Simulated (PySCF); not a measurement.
PN

```xyz
2

P     0.0000    0.0000   -0.4648
N     0.0000    0.0000    1.0282
```

All numbers below come from PBE0/aug-pcseg-1, non-relativistic, at a bond length of 1.493 Å (PySCF).

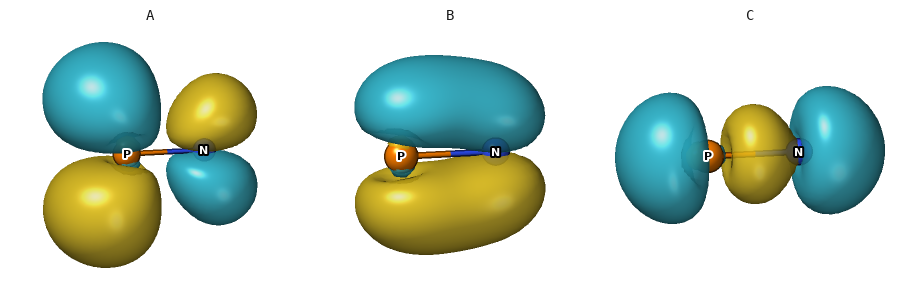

Figure 1. Three frontier orbitals, each drawn at the value that holds 80 % of its norm (yellow and cyan are the two phases), in no order; of a degenerate pair one member is drawn.

> Label each orbital by symmetry, say whether it is occupied, and order them by energy.

Orbital B: π, occupied, −9.58 eV; bonding, with no node between the atoms.
Orbital C: σ, occupied, −9.41 eV; shared between the atoms (P 35 %, N 65 %).
Orbital A: π, empty, −2.44 eV; antibonding, with a node between the atoms.

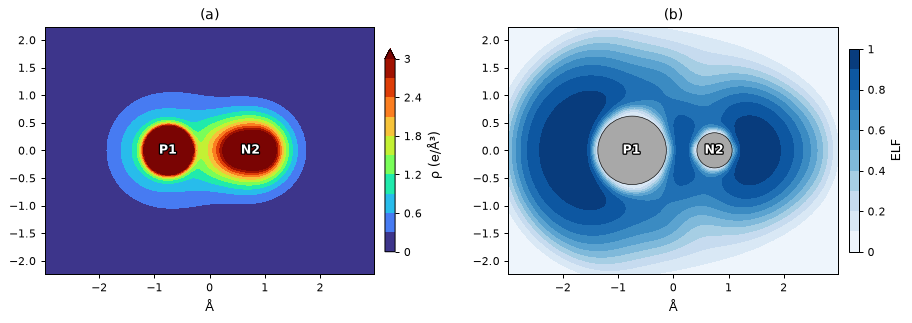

Figure 2. (a) total electron density; (b) electron localisation function on a plane that holds the molecular axis. Grey discs cover the atomic cores in the ELF map.

> Interpret the plot.

- The plane passes through P and N nuclei.
- P–N (1.49 Å): the density is about 1.9 e/Å³ at the midpoint; the ELF peaks at about 0.85 between the atoms, as expected for a short, strongly polar bond.
- The ELF also peaks beside P1 and N2, away from the bonds: lone-pair regions.

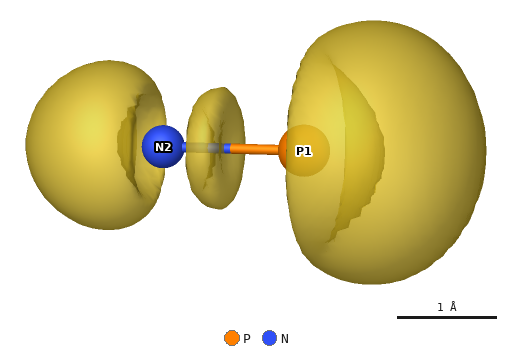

Figure 3. Isosurface of the electron localisation function at 0.8 (yellow), seen from one side. Only the valence region is drawn (cores and ρ < 0.01 e/Å³ removed).

> Where are the electrons localised?

At this value the surface marks out one region between bonded N–P atoms (shared pairs), one lobe on N, pointing away from the bonds (lone pairs) and one lobe on P, pointing away from the bonds (lone pairs).

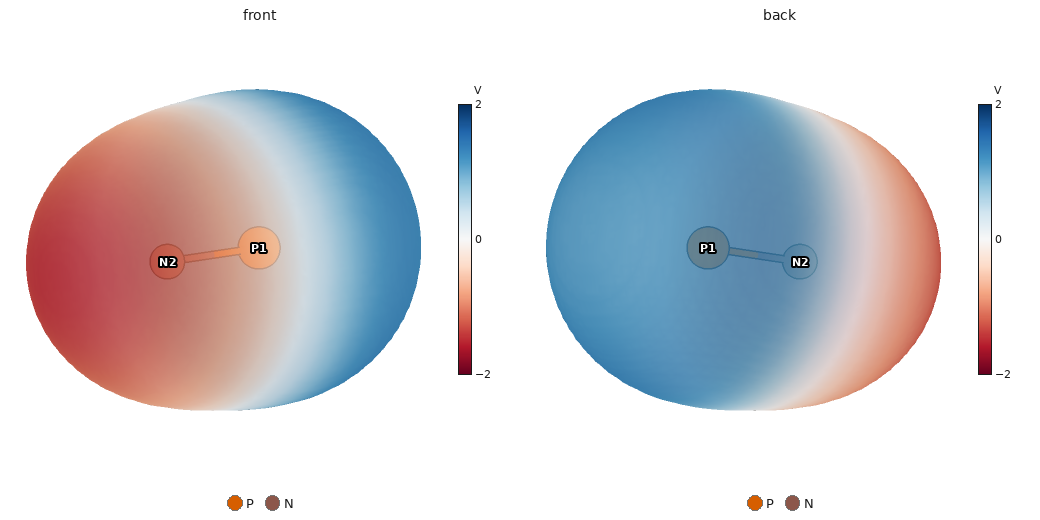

Figure 4. The electrostatic potential painted on the density surface at 0.002 e/bohr³, seen from the front and from behind; red is negative and blue positive.

> Describe the electrostatic potential map.

The most negative region (about −1.6 V) lies over N2, the most positive (about +1.3 V) over P1. N2 is a likely acceptor of a hydrogen bond.
